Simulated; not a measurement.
# C4H11FOSi (SMILES CCO[Si](C)(C)F): what the fields show

```yaml
atoms:
  - { symbol: C, position_ang: [-1.4659, 0.4421, 2.4335] }
  - { symbol: C, position_ang: [-0.4203, 1.0200, 1.5052] }
  - { symbol: C, position_ang: [2.4036, 1.0406, -0.4916] }
  - { symbol: C, position_ang: [0.6143, -1.0168, -2.0231] }
  - { symbol: F, position_ang: [-0.0305, 1.7295, -1.6931] }
  - { symbol: O, position_ang: [-0.2124, 0.1247, 0.4226] }
  - { symbol: Si, position_ang: [0.6861, 0.4730, -0.9268] }
  - { symbol: H, position_ang: [-1.6412, 1.1122, 3.2894] }
  - { symbol: H, position_ang: [-2.4167, 0.3002, 1.8975] }
  - { symbol: H, position_ang: [-1.1393, -0.5373, 2.8153] }
  - { symbol: H, position_ang: [0.5301, 1.1797, 2.0531] }
  - { symbol: H, position_ang: [-0.7485, 2.0075, 1.1258] }
  - { symbol: H, position_ang: [2.9917, 1.2532, -1.3989] }
  - { symbol: H, position_ang: [2.9432, 0.2758, 0.0901] }
  - { symbol: H, position_ang: [2.3777, 1.9655, 0.1070] }
  - { symbol: H, position_ang: [-0.4322, -1.2873, -2.2343] }
  - { symbol: H, position_ang: [1.1211, -0.8318, -2.9833] }
  - { symbol: H, position_ang: [1.0962, -1.8831, -1.5427] }
```

Geometry: r2SCAN-D4/def2-SVP.

The calculation used isolated molecule in a Gaussian basis; Kohn-Sham density functional theory, functional PBE0.

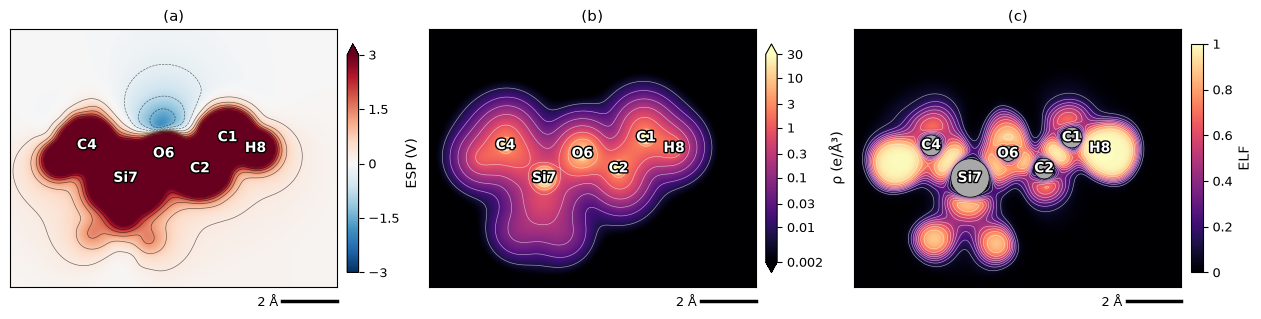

Figure 1. (a) molecular electrostatic potential; (b) total electron density; (c) ELF on the plane of atoms C2, C1 and H8. Grey discs cover the atomic cores in the ELF map.

Interpret the plot.

Atoms in the plane: C, O, Si and H. C–O (1.42 Å): ρ is about 2 e/Å³ halfway, with its minimum of 1.6 e/Å³ about 0.5 Å from C; the ELF peaks at about 0.90 between the atoms, as expected for a shared but strongly polarised pair. C–C (1.51 Å): the density is about 1.7 e/Å³ at the midpoint; the ELF peaks at about 0.95 between the atoms; localised, covalent bonding. Si–O (1.66 Å): ρ at the midpoint is about 1.1 e/Å³; the ELF peaks at about 0.85 between the atoms: a polar covalent bond. C–Si (1.85 Å): ρ at the midpoint is about 1 e/Å³; the ELF peaks at about 0.95 between the atoms; a covalent bond. C–H (1.10 Å): ρ is about 1.9 e/Å³ halfway; the ELF climbs to about 1 towards the hydrogen, as it does in any bond to H: a covalent bond by its length. The ELF also peaks beside O6, away from the bonds: lone-pair regions. In this plane, outside the dense part of the molecule, the potential is most negative (−1.8 V) near O6.

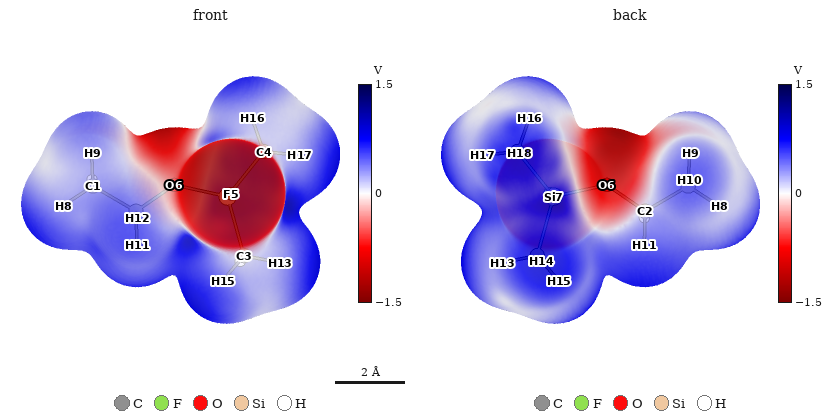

Figure 2. The electrostatic potential painted on the density surface at 0.002 e/bohr³, seen from the front and from behind; the colour scale runs from red (negative) to blue (positive).

Where is the surface potential most negative and most positive?

The most negative region (about −1.3 V) lies over F5 and O6, the most positive (about +0.9 V) over Si7 and H14.

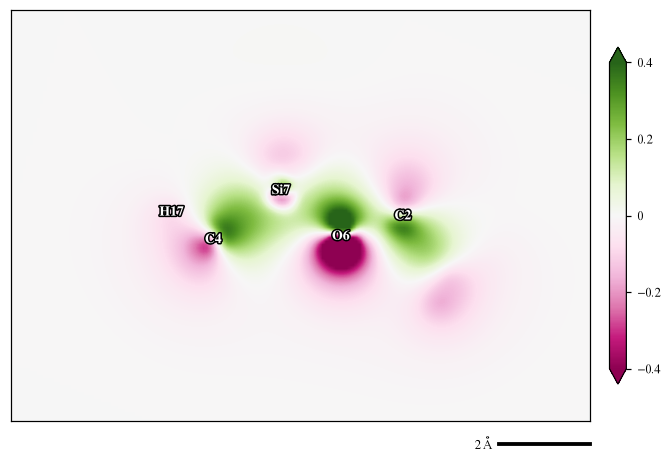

Figure 3. The HOMO−1 on the plane of atoms Si7, C4 and H17 (values in Å⁻³ᐟ²; the overall sign is arbitrary).

Where does this orbital lie, and at what energy?

By Hirshfeld shares it lies mainly on O6 (about 35 %), C3 (about 10 %), Si7 (about 10 %), C2 (about 10 %), C4 (about 10 %) and H12 (about 5 %). Its energy is −8.64 eV.

The run behind this (18 atoms in its input) needed 8.4 s of wall time on 4 threads of Arm Neoverse V1. The command was `dft run input.yaml --threads 4 --pin off --max-ram 7830MiB --events-out events.jsonl --progress --plain --runs-dir runs`. The host was shared with other jobs. The program was a development build.
